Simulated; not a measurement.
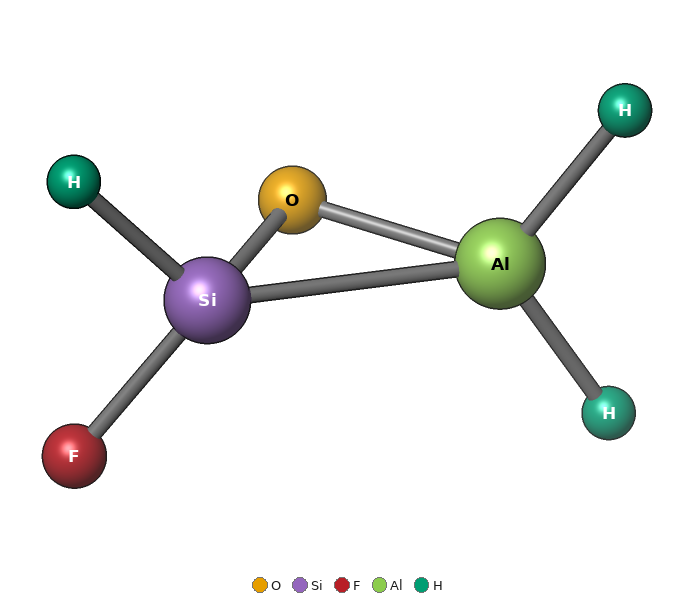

The species has charge −1 and is a spin singlet. The geometry was computed by an optimisation with PBE0-D4/def2-TZVPD. No frequency run is at hand to confirm it as a minimum. Properties computed with RKS PBE-D4/def2-TZVPPD.

Estimate the dispersion correction.

Answer. −16.0 kJ/mol.

Timing: the PBE-D4/def2-TZVPPD run behind this (7 atoms in its input) took 3.1 s on 2 threads of Arm Neoverse V2. The host was shared, so the time is rough. The program was a development build.
